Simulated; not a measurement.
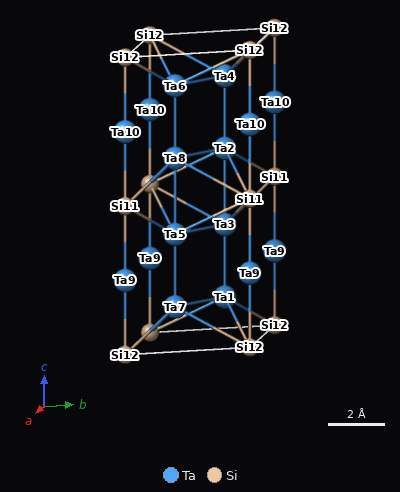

Figure 1. The input geometry (ball-and-stick view of the cell of the calculation, seen slightly off an axis; atoms are numbered from 1 in the order of the input). An atom can appear more than once, as a periodic image.

## Run report: Ta₅Si, single-point calculation

The run: single-point calculation of Ta₅Si (12 atoms in the cell). Method and program: DFT PBE, scalar-relativistic, plane waves, PAW, no spin polarisation.

The structure was made by a generator, so it may or may not be a known phase. Figures and captions count atoms from 1; the log counts them from 0 in places.

Input
```yaml
crystal:
  lattice:
    - [4.7528968759, 0.0, 0.0]
    - [-2.3764484379, 4.1161294361, 0.0]
    - [0.0, 0.0, 10.8650583705]
  atoms:
    - { symbol: Ta, position: [0.3333333333, 0.6666666667, 0.1282267487] }
    - { symbol: Ta, position: [0.3333333333, 0.6666666667, 0.6282267487] }
    - { symbol: Ta, position: [0.3333333333, 0.6666666667, 0.3717732513] }
    - { symbol: Ta, position: [0.3333333333, 0.6666666667, 0.8717732513] }
    - { symbol: Ta, position: [0.6666666667, 0.3333333333, 0.3717732513] }
    - { symbol: Ta, position: [0.6666666667, 0.3333333333, 0.8717732513] }
    - { symbol: Ta, position: [0.6666666667, 0.3333333333, 0.1282267487] }
    - { symbol: Ta, position: [0.6666666667, 0.3333333333, 0.6282267487] }
    - { symbol: Ta, position: [1.0, 0.0, 0.25] }
    - { symbol: Ta, position: [1.0, 0.0, 0.75] }
    - { symbol: Si, position: [0.0, 0.0, 0.5] }
    - { symbol: Si, position: [0.0, 0.0, 0.0] }
basis:
  ecutwfc: 420
kpoints:
  mp_grid: { grid: [6, 6, 2] }
hamiltonian:
  xc: pbe
scf:
  occupations: { method: gaussian, width: 0.2 }
  lower_state_search: "off"
output:
  forces: true
  stress: true
  eigenvalues: true
```

Launched with:
```bash
dft run input.yaml --threads 1 --pin off --max-ram 2560MiB --backend cpu --events-out ev --progress --plain --runs-dir out
```

Log
```
Engine: dft, aarch64-unknown-linux-gnu
Pseudopotentials: kind: paw
Pseudopotential: Ta, paw, valence charge 13, recommended cutoff 420 eV (normal), Ta.paw
Pseudopotential: Si, paw, valence charge 4, recommended cutoff 420 eV (normal), Si.paw
Functional definition: PBE
  parameter kappa = 0.804
  parameter beta = 0.06672455060314922
  exchange = pbe_x(kappa = kappa, mu = beta*pi^2/3)
  correlation = pbe_c(beta = beta)
Crystal: 12 atoms, lattice volume = 212.559 Å³
Basis set: ecut = 420 eV, 4099 PW (Γ), exchange–correlation on 64×64×150 points (8 copies of the dense FFT grid, shifted against one another)
Bands: 83, of which v1, the nominal top of the filled ones, is band 69 counted from 1 (68 counted from 0)
Symmetry: 48 space group operations
Space group: P6/mmm (ITA 191), of the structure as read, at distance tolerance 6.0e-5 Å
k-points: 14 of 72
Non-local potential: Ta, projectors of the file, l = 0: 3, l = 1: 2, l = 2: 2, l = 3: 1
Non-local potential: Si, projectors of the file, l = 0: 2, l = 1: 2, l = 2: 2
PAW form: soft (Blöchl's): semilocal exchange-correlation on the pseudo side does not see the compensation charge
PAW one-centre angular grid: Ta, 590 points (default); XC on 64 Gauss nodes
PAW one-centre angular grid: Si, 110 points (default); XC on 64 Gauss nodes
Initial density: superposition of atomic densities (neutral atoms: chi_scale 0, normalization atom), corrected by the library's trained network
Initial wavefunctions: pseudopotential atomic-orbital guess
Functional: x = pbe(κ = 0.804, μ = 0.2195149727645171), c = pbe(β = 0.06672455060314922)
SCF iter   1: F=—  HF=-100592.630138 eV  |F-HF|=—  |Δ(HF+E_count)|=         —  Δρ=7.92e-3  dr2=3.05e-1  ethr=1.77e-3  ⟨swp⟩=6.1  Hψ=4567  notcnv=0
preconditioner: auto → Kerker (q_TF=auto, 2.539 Å⁻¹)  [metal: Δε(μ)=0.107 eV  Ē_g=4.519 eV  σ=0.200 eV  W_gap=0.29  n_scr=50 (ndim 8)  ℏωp=19.4 eV  f_vac=0.000  D(μ)=6.89/eV (n_scr^D=50)]
SCF iter   2: F=—  HF=-100592.589418 eV  |F-HF|=—  |Δ(HF+E_count)|=   4.07e-2  Δρ=4.07e-3  dr2=6.28e-2  ethr=2.21e-4  ⟨swp⟩=1.6  Hψ=1367  notcnv=0
SCF iter   3: F=—  HF=-100592.576981 eV  |F-HF|=—  |Δ(HF+E_count)|=   1.24e-2  Δρ=1.19e-3  dr2=7.64e-3  ethr=4.55e-5  ⟨swp⟩=2.0  Hψ=1396  notcnv=0
SCF iter   4: F=—  HF=-100592.575615 eV  |F-HF|=—  |Δ(HF+E_count)|=   1.37e-3  Δρ=2.85e-4  dr2=1.83e-4  ethr=5.54e-6  ⟨swp⟩=2.0  Hψ=1494  notcnv=0
SCF iter   5: F=—  HF=-100592.575584 eV  |F-HF|=—  |Δ(HF+E_count)|=   3.14e-5  Δρ=5.04e-5  dr2=9.13e-6  ethr=1.32e-7  ⟨swp⟩=2.0  Hψ=1541  notcnv=0
SCF iter   6: F=—  HF=-100592.575579 eV  |F-HF|=—  |Δ(HF+E_count)|=   5.22e-6  Δρ=8.80e-6  dr2=1.74e-7  ethr=6.61e-9  ⟨swp⟩=2.0  Hψ=1554  notcnv=0
SCF iter   7: F=-100592.575579 eV  HF=-100592.575579 eV  |F-HF|=6.75e-9  |Δ(HF+E_count)|=   3.95e-8  Δρ=1.92e-6  dr2=1.07e-8  ethr=7.25e-11  ⟨swp⟩=10.8  Hψ=4567  notcnv=0
SCF 1 converged in 7 iterations: F = -100592.575579 eV  dr2 = 1.07e-8
  greatest PAW one-centre occupation: 1.000 electrons in one spin orbital (limit 2), on the Ta atom at site 7 (counted from 0), in its partial waves of l = 0
```

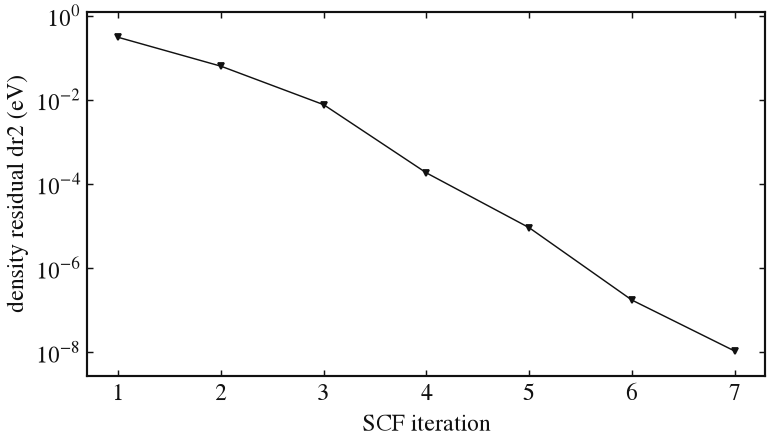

Figure 2. Convergence of the self-consistent field: density residual dr2 against the SCF iteration. The residual falls at every step.

```
SCF converged after 7 iterations
Free energy (F): -100592.575579 eV
Harris-Foulkes:  -100592.575579 eV  (|F-HF|=6.75e-9)
Internal energy: -100592.432225 eV  (E = F + TS)
E sigma→0 (E₀):  -100592.503902 eV
Entropy (-TS):   -0.143353 eV (-11.946 meV/atom)
Fermi energy:    17.736671 eV
--- Per-component energies (eV) ---
  E_band       = -1135.773270
  E_kinetic    = 3744.934396
  E_local      = -6575.616624  (includes V_loc(G=0)·N_el)
  E_nonlocal   = 201.043847
  E_hartree    = 2382.929094
  E_xc         = -2295.576289
  E_vxc        = -2135.153625  (∫ρ·V_xc dr)
  E_paw        = -84993.446548  (= ΣΔE_a)
  E_vpaw       = -1136.836492  (= ΣTr[D̂ρ^β])
  E_aug_tail   = 0.001695  (compensation charges beyond the density's cutoff)
  E_ewald      = -13056.701796
  E_smearing   = -0.143353  (= −TS)
  E_closure    = -0.000000  (closes the sum)
  Σ components = -100592.575579   (vs F -100592.575579, Δ=0.00e0)
--- Forces (eV/Å), atoms counted from 1 ---
  atom   1  Ta     0.00000000     0.00000000    -0.00702832
  atom   2  Ta     0.00000000     0.00000000    -0.00702832
  atom   3  Ta     0.00000000     0.00000000     0.00702832
  atom   4  Ta     0.00000000     0.00000000     0.00702832
  atom   5  Ta    -0.00000000    -0.00000000     0.00702832
  atom   6  Ta    -0.00000000    -0.00000000     0.00702832
  atom   7  Ta    -0.00000000    -0.00000000    -0.00702832
  atom   8  Ta    -0.00000000    -0.00000000    -0.00702832
  atom   9  Ta     0.00000000     0.00000000     0.00000000
  atom  10  Ta     0.00000000     0.00000000     0.00000000
  atom  11  Si    -0.00000000     0.00000000     0.00000000
  atom  12  Si    -0.00000000     0.00000000     0.00000000
  max |Σ_I F_I| component: 7.40e-17 eV/Å
--- Stress (GPa, compression-positive) ---
       -0.526420      -0.000000       0.000000
        0.000000      -0.526420       0.000000
        0.000000       0.000000       0.124184
  P = ⅓ Tr σ = -0.3096 GPa (-3.096 kbar)
--- Band table (eV; the first three rows and the last of 14) ---
  k-point 0: bands = ["-50.0048", "-50.0008", "-49.9101", "-49.8784", "-49.8601", "-49.8239", "-49.7965", "-49.7621", "-49.7340", "-49.6993", "-17.1654", "-16.9199", "-16.8688", "-16.8688", "-16.8033", "-16.8033", "-16.7632", "-16.7632", "-16.6960", "-16.6960", "-16.6959", "-16.6859", "-16.6701", "-16.5472", "-16.5472", "-16.5376", "-16.5376", "-16.4604", "-16.3868", "-16.1999", "-16.0101", "-16.0101", "-15.9688", "-15.9688", "-15.9581", "-15.9581", "-15.9274", "-15.9274", "-15.8453", "-15.6940", "7.6042", "8.5313", "10.4222", "12.7978", "12.9180", "13.7891", "13.7891", "13.8770", "13.8770", "14.2868", "14.2868", "14.6378", "14.6963", "14.6963", "14.7794", "15.4491", "15.5391", "15.5391", "15.9774", "15.9774", "16.3951", "16.3951", "16.5255", "16.7781", "16.7781", "17.2784", "17.2784", "17.4815", "18.2449", "18.2449", "18.3493", "18.4879", "18.4879", "18.7666", "18.8722", "18.8767", "18.8767", "18.8883", "18.8883", "19.1242", "19.3318", "19.3318", "19.7746"]
  k-point 1: bands = ["-50.0027", "-50.0027", "-49.8995", "-49.8995", "-49.8368", "-49.8368", "-49.7837", "-49.7837", "-49.7122", "-49.7122", "-16.9966", "-16.9966", "-16.8455", "-16.8455", "-16.8455", "-16.8455", "-16.7612", "-16.7612", "-16.7201", "-16.7201", "-16.7201", "-16.7201", "-16.6865", "-16.6865", "-16.5425", "-16.5425", "-16.5425", "-16.5425", "-16.0417", "-16.0417", "-15.9953", "-15.9953", "-15.9953", "-15.9953", "-15.9368", "-15.9368", "-15.9368", "-15.9368", "-15.8760", "-15.8760", "7.9689", "7.9689", "11.4552", "11.4552", "13.7817", "13.7817", "13.9870", "13.9870", "13.9870", "13.9870", "14.1954", "14.1954", "14.1954", "14.1954", "15.6533", "15.6533", "16.0358", "16.0358", "16.0358", "16.0358", "16.3831", "16.3831", "16.4990", "16.4990", "16.4990", "16.4990", "17.5812", "17.5812", "17.5812", "17.5812", "18.6573", "18.6573", "18.6828", "18.6828", "18.6828", "18.6828", "18.7918", "18.7918", "19.0295", "19.0295", "19.0295", "19.0295", "20.9159"]
  k-point 2: bands = ["-50.0011", "-49.9982", "-49.9064", "-49.8736", "-49.8527", "-49.8167", "-49.8041", "-49.7696", "-49.7416", "-49.7068", "-17.1633", "-16.9356", "-16.9298", "-16.8712", "-16.8705", "-16.8237", "-16.7808", "-16.7555", "-16.7201", "-16.7128", "-16.6790", "-16.6773", "-16.6375", "-16.4745", "-16.4743", "-16.4597", "-16.4496", "-16.4166", "-16.3804", "-16.2117", "-16.0543", "-16.0325", "-16.0085", "-15.9907", "-15.9825", "-15.9779", "-15.9395", "-15.9356", "-15.8370", "-15.7034", "7.8726", "8.7237", "10.7792", "12.2255", "13.1400", "13.1612", "13.6158", "13.8391", "13.9605", "14.4420", "14.5060", "14.7609", "14.7714", "14.7741", "14.8303", "14.9611", "15.3194", "15.6306", "15.6621", "15.6910", "15.8167", "16.3579", "16.4120", "16.5276", "16.6386", "17.4827", "17.6143", "18.1493", "18.2542", "18.3089", "18.5400", "18.5487", "18.6269", "18.7061", "18.8337", "18.9232", "18.9310", "18.9870", "19.1558", "19.2493", "19.3733", "19.7212", "19.8300"]
  k-point 13: bands = ["-49.9906", "-49.9906", "-49.8479", "-49.8479", "-49.8479", "-49.8479", "-49.7751", "-49.7751", "-49.7751", "-49.7751", "-16.9848", "-16.9848", "-16.9272", "-16.9272", "-16.9272", "-16.9272", "-16.9192", "-16.9192", "-16.6260", "-16.6260", "-16.6260", "-16.6260", "-16.5352", "-16.5352", "-16.3620", "-16.3620", "-16.3620", "-16.3620", "-16.2115", "-16.2115", "-16.2115", "-16.2115", "-15.9631", "-15.9631", "-15.9580", "-15.9580", "-15.9580", "-15.9580", "-15.8717", "-15.8717", "9.1108", "9.1108", "12.4651", "12.4651", "12.4651", "12.4651", "12.7703", "12.7703", "14.1682", "14.1682", "14.3028", "14.3028", "14.3028", "14.3028", "16.0352", "16.0352", "16.0773", "16.0773", "16.0773", "16.0773", "16.1894", "16.1894", "16.1894", "16.1894", "16.7932", "16.7932", "16.7932", "16.7932", "17.0931", "17.0931", "17.4662", "17.4662", "17.4662", "17.4662", "18.8038", "18.8038", "19.7640", "19.7640", "19.9922", "19.9922", "19.9922", "19.9922", "20.4327"]
```

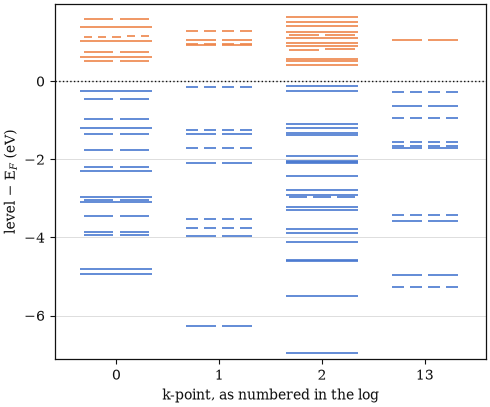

Figure 3. Kohn–Sham levels near the Fermi level (dotted) at the few k-points that the log prints; levels within 0.02 eV of each other stand side by side. The system is metallic on the full mesh.

Results in brief

| quantity | value |
| --- | --- |
| outcome | converged |
| space group (tolerance 0.01 Å) | P6/mmm (191) |
| electrons treated | 138 |
| free energy | −100592.5756 eV |
| Fermi energy | 17.737 eV |
| gap on the k-point mesh | none (metallic) |
| pressure | −0.31 GPa |
| largest force (length of the vector) | 0.007 eV/Å |
| hardware | 1 thread of Arm Neoverse V1, 24 GiB of memory available, shared host |
| wall time | 12 s |
| peak memory | 0.53 GiB |

Notes

Spin–orbit coupling is left out, which matters for Ta.
